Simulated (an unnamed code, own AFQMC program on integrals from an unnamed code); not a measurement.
# The fluorine atom (doublet): quantum Monte Carlo beside coupled cluster, def2-TZVP, part 2 of 2

unnamed code, Gaussian basis, and an in-house AFQMC program on its integrals; all values are calculated; def2-TZVP, frozen cores.

### Step 11. Phaseless AFQMC, CISD trial on UHF

It reads the integrals that the CCSD(T) run on this determinant wrote.

Launch:

```console
$ afqmc ham --method phaseless --trial cisd --walkers 4000 --populations 20 --least-time 60 --time-step 0.005 --steps-per-block 50 --equilibration-blocks 28 --max-blocks 4000 --target-error 0.0001 --factor-cut 1e-05 --start spin_pure --seed 4095 --release-times 0.24,0.5,1,1.5 --release-step 0.02 --release-every 3 --taylor-order 6
```

The program printed:

```text
orbitals 30  electrons 4 3  factors 205 of 205
reference energy -99.41179850 Eh
CCSD correlation -0.20982300 Eh in 7 cycles, weight of the determinant in the CISD state 0.9644
energy of the start -99.621576 Eh
 block  time / (1/Eh)  mean weight  energy / Eh
     1     0.250  0.9998  -99.622727
     2     0.500  0.9996  -99.624193
     3     0.750  0.9997  -99.624380
     4     1.000  1.0003  -99.624875
     5     1.250  1.0001  -99.624986
     6     1.500  1.0000  -99.625166
     7     1.750  0.9997  -99.625152
     8     2.000  1.0001  -99.625374
     9     2.250  0.9998  -99.625185
    10     2.500  0.9998  -99.625239
    11     2.750  0.9998  -99.625538
    12     3.000  0.9998  -99.625289
    13     3.250  0.9998  -99.625171
    14     3.500  1.0000  -99.625121
    15     3.750  1.0003  -99.625224
    16     4.000  1.0000  -99.625333
    17     4.250  1.0003  -99.625008
    18     4.500  0.9998  -99.625062
    19     4.750  1.0003  -99.625381
    20     5.000  1.0000  -99.625386
    21     5.250  1.0000  -99.625330
    22     5.500  1.0000  -99.625159
    23     5.750  1.0004  -99.625613
    24     6.000  0.9998  -99.625174
    25     6.250  1.0006  -99.625254
    26     6.500  1.0001  -99.625186
    27     6.750  0.9994  -99.624834
    28     7.000  0.9995  -99.625054
    29     7.250  0.9997  -99.625130
    30     7.500  1.0001  -99.624948
    31     7.750  0.9999  -99.625195
    32     8.000  1.0002  -99.625067
    33     8.250  1.0000  -99.625342
    34     8.500  1.0001  -99.625372
    35     8.750  0.9995  -99.625348
    36     9.000  1.0000  -99.625367
    37     9.250  1.0003  -99.625384
    38     9.500  1.0001  -99.625343
    39     9.750  0.9996  -99.625104
    40    10.000  0.9998  -99.625233
    41    10.250  1.0003  -99.625405
    42    10.500  1.0000  -99.625287
    43    10.750  0.9999  -99.625039
    44    11.000  0.9992  -99.625209
    45    11.250  1.0003  -99.625140
    46    11.500  1.0002  -99.625201
    47    11.750  1.0000  -99.625112
    48    12.000  0.9995  -99.625131
    49    12.250  0.9995  -99.625005
    50    12.500  1.0002  -99.625316
    51    12.750  1.0007  -99.624933
    52    13.000  1.0003  -99.625157
    53    13.250  1.0008  -99.624810
    54    13.500  0.9999  -99.625486
    55    13.750  1.0003  -99.625487
    56    14.000  1.0004  -99.625955
    57    14.250  0.9994  -99.625119
    58    14.500  0.9996  -99.625525
    59    14.750  1.0008  -99.625557
    60    15.000  0.9999  -99.624941
    61    15.250  1.0001  -99.625368
    62    15.500  0.9994  -99.625199
    63    15.750  0.9997  -99.625350
    64    16.000  0.9999  -99.625097
    65    16.250  0.9998  -99.625053
    66    16.500  1.0002  -99.625175
    67    16.750  0.9994  -99.625337
    68    17.000  1.0000  -99.624997
    69    17.250  1.0002  -99.625668
    70    17.500  1.0004  -99.625109
    71    17.750  1.0000  -99.624990
    72    18.000  0.9997  -99.625279
    73    18.250  0.9993  -99.625331
    74    18.500  1.0002  -99.625368
    75    18.750  0.9995  -99.625289
    76    19.000  0.9993  -99.625398
    77    19.250  1.0002  -99.625212
    78    19.500  1.0003  -99.625105
error from the spread of 20 populations
released: time / (1/Eh)  energy / Eh  error  mean overlap
  0.24  -99.625319  0.000049  0.9974
  0.50  -99.625320  0.000050  0.9955
  1.00  -99.625345  0.000043  0.9909
  1.50  -99.625426  0.000092  0.9877
energy -99.625239 +/- 0.000045 Eh
```

Energy -2710.9409 ± 0.0012 eV. Caveats: constraint bias not in the error.

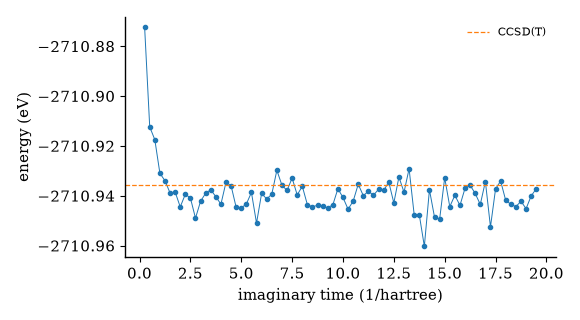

Block energies along the walk.

### Step 12. Phaseless AFQMC, single-determinant trial on UHF

It reads the integrals that the CCSD(T) run on this determinant wrote.

Launch:

```console
$ afqmc ham --method phaseless --trial hf --walkers 4000 --populations 20 --least-time 40 --time-step 0.005 --steps-per-block 20 --equilibration-blocks 112 --max-blocks 4000 --target-error 0.00048 --factor-cut 1e-05 --start spin_pure --seed 8029 --taylor-order 6
```

The program printed:

```text
orbitals 30  electrons 4 3  factors 205 of 205
reference energy -99.41179850 Eh
CCSD correlation -0.20982300 Eh in 7 cycles, weight of the determinant in the CISD state 0.9644
energy of the start -99.411897 Eh
 block  time / (1/Eh)  mean weight  energy / Eh
     1     0.100  1.0020  -99.518666
     2     0.200  1.0022  -99.562000
     3     0.300  1.0023  -99.586129
     4     0.400  1.0014  -99.602340
     5     0.500  1.0011  -99.611348
     6     0.600  1.0011  -99.615903
     7     0.700  1.0007  -99.615336
     8     0.800  1.0004  -99.617929
     9     0.900  0.9996  -99.622893
    10     1.000  1.0001  -99.622997
    11     1.100  1.0002  -99.619997
    16     1.600  1.0000  -99.627347
    21     2.100  0.9999  -99.623218
    26     2.600  0.9999  -99.622634
    31     3.100  0.9999  -99.625438
    36     3.600  1.0000  -99.625697
    41     4.100  0.9996  -99.627019
    46     4.600  1.0005  -99.618731
    51     5.100  1.0000  -99.631389
    56     5.600  1.0008  -99.627243
    61     6.100  0.9997  -99.620602
    66     6.600  0.9997  -99.626097
    71     7.100  0.9990  -99.618033
    76     7.600  1.0003  -99.623582
    81     8.100  0.9999  -99.630037
    86     8.600  0.9993  -99.621743
    91     9.100  1.0004  -99.623244
    96     9.600  0.9995  -99.627796
   101    10.100  0.9997  -99.622309
   106    10.600  1.0003  -99.624094
   111    11.100  0.9994  -99.624028
   116    11.600  0.9998  -99.622790
   121    12.100  1.0002  -99.628585
   126    12.600  0.9997  -99.626443
   131    13.100  1.0000  -99.620116
   136    13.600  1.0006  -99.621571
   141    14.100  0.9999  -99.621093
   146    14.600  1.0004  -99.623034
   151    15.100  0.9994  -99.627173
   156    15.600  1.0002  -99.622096
   161    16.100  0.9995  -99.625546
   166    16.600  0.9998  -99.615154
   171    17.100  1.0007  -99.622382
   176    17.600  0.9997  -99.622515
   181    18.100  0.9994  -99.618078
   186    18.600  1.0004  -99.620016
   191    19.100  1.0003  -99.621189
   196    19.600  1.0001  -99.623040
   201    20.100  0.9998  -99.622540
   206    20.600  1.0003  -99.624341
   211    21.100  1.0000  -99.624160
   216    21.600  1.0010  -99.619612
   221    22.100  1.0004  -99.620439
error from the spread of 20 populations
energy -99.622386 +/- 0.000436 Eh
```

Energy -2710.8632 ± 0.0119 eV. Caveats: constraint bias not in the error.

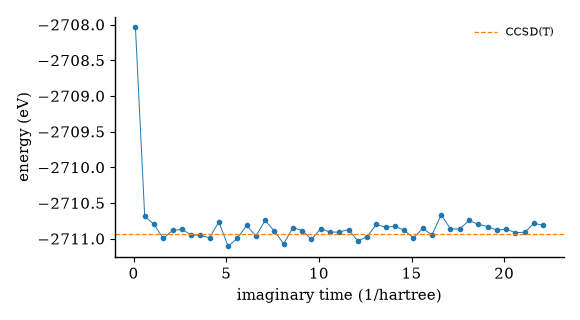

Block energies along the walk.

### Step 13. All levels side by side

On the UHF determinant, counted from CCSDTQ (a yardstick, not exact):

| level | energy (eV) | from CCSDTQ (kcal/mol) | statistical error (kcal/mol) |
| --- | --- | --- | --- |
| HF | -2705.1328 | +134.01 |  |
| MP2 | -2710.5150 | +9.89 |  |
| CCSD | -2710.8424 | +2.34 |  |
| CCSD(T) | -2710.9359 | +0.19 |  |
| CCSDT(Q) | -2710.9441 | 0.00 |  |
| CCSDTQ | -2710.9439 | 0.00 |  |
| Phaseless AFQMC, CISD trial, step 0.005, 4000 walkers | -2710.9409 | +0.07 | 0.03 |
| Phaseless AFQMC, single-determinant trial, step 0.005, 4000 walkers | -2710.8632 | +1.86 | 0.27 |

The functionals' totals stand on their own zeros and serve differences with other points: PBE -2712.135 eV; r2SCAN -2713.727 eV; PBE0 -2712.327 eV; B3LYP -2714.884 eV; wB97M-V -2714.207 eV; B2PLYP -2713.481 eV.

### Step 14. Results

This closing draws on all 2 parts.

```
                                                    quantity                  value
                                  CCSD(T) on UHF from CCSDTQ         +0.19 kcal/mol
              Phaseless AFQMC, CISD trial on UHF from CCSDTQ  +0.07 ± 0.03 kcal/mol
Phaseless AFQMC, single-determinant trial on UHF from CCSDTQ  +1.86 ± 0.27 kcal/mol
```

In words: On UHF the phaseless walk with the CISD trial lies +0.07 kcal/mol from CCSDTQ, within three error bars. A single-determinant trial moves the result by +1.79 kcal/mol. Error bars are statistical and leave out the constraint, the time step and what remains of the start.
